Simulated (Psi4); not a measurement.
# GeSiH5Cl (SMILES [SiH3][GeH2][Cl]) at DSD-PBEP86/def2-SVP (density fitting for correlation)

Aim: the energy change on altering one bond length of GeSiH5Cl at DSD-PBEP86/def2-SVP (density fitting for correlation), from 2 runs. Input form: a Python script.

The results are computed with Psi4 1.11.

2 further runs of the same task are left out: 2 that didn't finish. Runs told in other sessions of the task aren't counted.

## Step 1: The system as given

The species is GeSiH5Cl (8 atoms), meant as a singlet with charge 0. As SMILES, `[SiH3][GeH2][Cl]`. Geometry: relaxed at PBE0-D4/def2-TZVP.

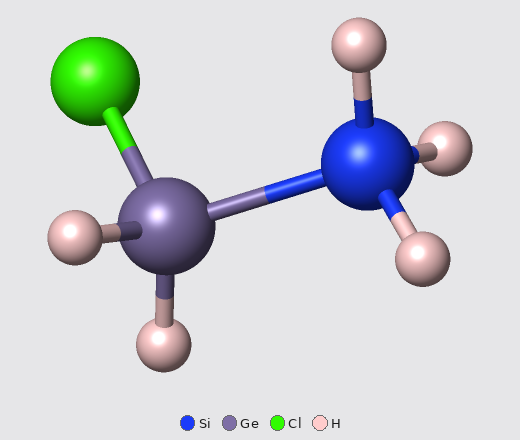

The structure, seen from a chosen angle (silicon blue, germanium purple, chlorine green, hydrogen pink).

## Step 2: The energy at DSD-PBEP86/def2-SVP (density fitting for correlation)

Contents of run.py:

```python
import psi4

psi4.set_memory('2200 MB')
psi4.set_num_threads(1)
psi4.core.set_output_file('output.dat', False)

mol = psi4.geometry("""
0 1
Si    -0.863600     0.827300    -0.302500
Ge     0.738300    -0.882000     0.118400
Cl     1.963100    -0.183700     1.766200
H     -1.744900     0.416200    -1.427300
H     -0.149800     2.078700    -0.658900
H     -1.678500     1.035600     0.920200
H      1.703100    -1.135200    -1.051200
H      0.124600    -2.213900     0.579200
symmetry c1
no_reorient
no_com
""")

psi4.set_options({
    'basis': 'def2-SVP',
    'puream': True,
    'e_convergence': 1e-09,
    'd_convergence': 1e-08,
    'scf_type': 'pk',
    'dft_radial_points': 99,
    'dft_spherical_points': 590,
    'num_frozen_docc': 19,
})

energy_value, wavefunction = psi4.energy('dsd-pbep86', return_wfn=True)
print(f'total energy {energy_value:.8f} hartree = {energy_value * 27.211386:.5f} eV')
```

Started as:

```
$ python run.py
```

output.dat:

```text
[...]
  Running in c1 symmetry.
[...]
  Nuclear repulsion =  338.365643184902012
[...]
  Multiplicity = 1
[...]
  Nalpha       = 34
  Nbeta        = 34
[...]
    Number of basis functions: 93
[...]
   @RKS iter   1: -2826.34696334402997   -2.87290e+00   2.34913e-02 ADIIS/DIIS
[...]
   @RKS iter  11: -2827.51392752471247   -6.36646e-12   2.75360e-09 DIIS
[...]
    Orbital Energies [Eh]
    ---------------------
    Doubly Occupied:
       1A   -402.959287     2A   -103.622388     3A    -67.838805
       4A    -51.333137     5A    -45.578502     6A    -45.577356
       7A    -45.577255     8A    -10.158857     9A     -7.730619
      10A     -7.726444    11A     -7.726435    12A     -6.883063
      13A     -5.850974    14A     -4.929517    15A     -4.925291
      16A     -4.925268    17A     -4.044676    18A     -4.044246
      19A     -4.044164    20A     -1.523929    21A     -1.520640
      22A     -1.520100    23A     -1.516354    24A     -1.515544
      25A     -0.982031    26A     -0.708955    27A     -0.634963
      28A     -0.477559    29A     -0.471430    30A     -0.448743
      31A     -0.447840    32A     -0.430937    33A     -0.392627
      34A     -0.364369
[...]
  @RKS Final Energy: -2827.51392752471247
   => Energetics <=
    Nuclear Repulsion Energy =            338.3656431849020123
    One-Electron Energy =               -4608.9201498450383951
    Two-Electron Energy =                1479.9247762243310262
    DFT Exchange-Correlation Energy =     -36.8841970889074133
    Empirical Dispersion Energy =           0.0000000000000000
    VV10 Nonlocal Energy =                  0.0000000000000000
    Total Energy =                      -2827.5139275247124715
[...]
 Multipole Moments:
 ------------------------------------------------------------------------------------
     Multipole            Electronic (a.u.)      Nuclear  (a.u.)        Total (a.u.)
 ------------------------------------------------------------------------------------
 L = 1.  Multiply by 2.5417464519 to convert [e a0] to [Debye]
 Dipole X            :        -82.1473905           81.5651149           -0.5822756
 Dipole Y            :         36.8746266          -37.0070736           -0.1324470
 Dipole Z            :        -53.4523421           52.8012156           -0.6511265
 Magnitude           :                                                    0.8834890
[...]
```

The script printed:

```text
total energy -2827.76102870 hartree = -76947.29687 eV
```

Run time: 9.9 s. Hardware: 1 thread of Intel Xeon 6975P-C (Granite Rapids), shared host; peak memory 1.2 GiB.

## Step 3: The distorted shape, same level

Contents of calc.py:

```python
import psi4

psi4.set_memory(2200000000)
psi4.set_num_threads(1)
psi4.set_output_file('clgeh5si.out', False)

mol = psi4.geometry("""
0 1
Si
Ge 1 2.380115
Cl 2 2.168641 1 106.45352
H 1 1.486899 2 109.51976 3 -179.98792
H 1 1.484093 4 109.66627 2 119.47902
H 1 1.484064 5 110.09646 4 -120.75593
H 2 2.3058 3 106.0631 1 121.71893
H 2 1.53718 3 106.06361 7 116.5328
units angstrom
symmetry c1
no_reorient
no_com
""")

options = {'basis': 'def2-SVP', 'reference': 'rks', 'puream': True, 'e_convergence': 1e-09, 'd_convergence': 1e-08, 'scf_type': 'pk', 'dft_radial_points': 99, 'dft_spherical_points': 590, 'num_frozen_docc': 19}
psi4.set_options(options)

result, w = psi4.energy('dsd-pbep86', return_wfn=True)
print(f'total energy {result:.8f} hartree = {result * 27.211386:.5f} eV')
for k, v in sorted(psi4.core.scalar_variables().items()):
    print(f'{k:45s} {v:18.10f}')
```

Started as:

```
$ python calc.py
```

clgeh5si.out:

```text
[...]
  Running in c1 symmetry.
[...]
  Nuclear repulsion =  333.756374284735728
[...]
  Multiplicity = 1
[...]
  Nalpha       = 34
  Nbeta        = 34
[...]
    Number of basis functions: 93
[...]
   @RKS iter   1: -2826.11491046178526   -2.92882e+00   2.37394e-02 DIIS/ADIIS
[...]
   @RKS iter  11: -2827.43533056836850   -1.90994e-11   8.26341e-09 DIIS
[...]
    Orbital Energies [Eh]
    ---------------------
    Doubly Occupied:
       1A   -402.985841     2A   -103.635497     3A    -67.850451
       4A    -51.358102     5A    -45.603447     6A    -45.602826
       7A    -45.601857     8A    -10.171768     9A     -7.743519
      10A     -7.739349    11A     -7.739191    12A     -6.907419
      13A     -5.862381    14A     -4.952938    15A     -4.950720
      16A     -4.948370    17A     -4.056253    18A     -4.055523
      19A     -4.055451    20A     -1.547115    21A     -1.544802
      22A     -1.542313    23A     -1.540878    24A     -1.539443
      25A     -0.992886    26A     -0.711161    27A     -0.627046
      28A     -0.482571    29A     -0.469877    30A     -0.456632
      31A     -0.441416    32A     -0.430061    33A     -0.384481
      34A     -0.338584
[...]
  @RKS Final Energy: -2827.43533056836850
   => Energetics <=
    Nuclear Repulsion Energy =            333.7563742847357275
    One-Electron Energy =               -4598.6932917341418943
    Two-Electron Energy =                1474.3502536723883622
    DFT Exchange-Correlation Energy =     -36.8486667913512846
    Empirical Dispersion Energy =           0.0000000000000000
    VV10 Nonlocal Energy =                  0.0000000000000000
    Total Energy =                      -2827.4353305683689541
[...]
 Multipole Moments:
 ------------------------------------------------------------------------------------
     Multipole            Electronic (a.u.)      Nuclear  (a.u.)        Total (a.u.)
 ------------------------------------------------------------------------------------
 L = 1.  Multiply by 2.5417464519 to convert [e a0] to [Debye]
 Dipole X            :          1.0592586           -0.6146728            0.4445858
 Dipole Y            :         -0.0823794            0.5779309            0.4955516
 Dipole Z            :          8.5468472           -9.2657261           -0.7188789
 Magnitude           :                                                    0.9798035
[...]
```

The script printed:

```text
total energy -2827.68614337 hartree = -76945.25913 eV
CURRENT ENERGY                                  -2827.6861433741
CURRENT REFERENCE ENERGY                        -2827.4353305684
DD SOLVATION ENERGY                                 0.0000000000
DFT FUNCTIONAL TOTAL ENERGY                     -2827.4353305684
DFT TOTAL ENERGY                                -2827.6861433741
DFT VV10 ENERGY                                     0.0000000000
DFT XC ENERGY                                     -36.8486667914
DOUBLE-HYBRID CORRECTION ENERGY                    -0.2508128057
DSD-PBEP86 DOUBLE-HYBRID CORRECTION ENERGY         -0.2508128057
DSD-PBEP86 TOTAL ENERGY                         -2827.6861433741
GRID ELECTRONS ALPHA                               34.0000005085
GRID ELECTRONS BETA                                34.0000005085
GRID ELECTRONS TOTAL                               68.0000010171
NUCLEAR REPULSION ENERGY                          333.7563742847
ONE-ELECTRON ENERGY                             -4598.6932917341
PCM POLARIZATION ENERGY                             0.0000000000
PE ENERGY                                           0.0000000000
SCF ITERATION ENERGY                            -2827.4353305684
SCF ITERATIONS                                     11.0000000000
SCF TOTAL ENERGY                                -2827.4353305684
TWO-ELECTRON ENERGY                              1474.3502536724
XC GRID RADIAL POINTS                              99.0000000000
XC GRID SPHERICAL POINTS                          590.0000000000
XC GRID TOTAL POINTS                           441769.0000000000
```

Wall time 10 s (1 thread of Intel Xeon 6975P-C (Granite Rapids), shared host); peak memory 1.2 GiB.

## Step 4: Results

At DSD-PBEP86/def2-SVP (density fitting for correlation), 19 core orbitals frozen:

| quantity | value |
| --- | --- |
| first shape: total energy | -2827.76103 Eh |
| first shape: HOMO energy (SCF part's orbitals) | -9.91 eV |
| first shape: LUMO energy (SCF part's orbitals) | 1.53 eV |
| first shape: HOMO–LUMO gap (SCF part's orbitals) | 11.45 eV |
| distorted shape: total energy | -2827.68614 Eh |
| distorted shape: HOMO energy (SCF part's orbitals) | -9.21 eV |
| distorted shape: LUMO energy (SCF part's orbitals) | -0.22 eV |
| distorted shape: HOMO–LUMO gap (SCF part's orbitals) | 8.99 eV |
| energy change with the Ge2–H7 bond stretched from 1.537 to 2.306 Å | 2.038 eV |

What this shows: With the Ge2–H7 bond stretched from 1.537 to 2.306 Å the energy rises by 2.04 eV (197 kJ/mol). The first shape isn't relaxed at this level, so the change isn't measured from a minimum.
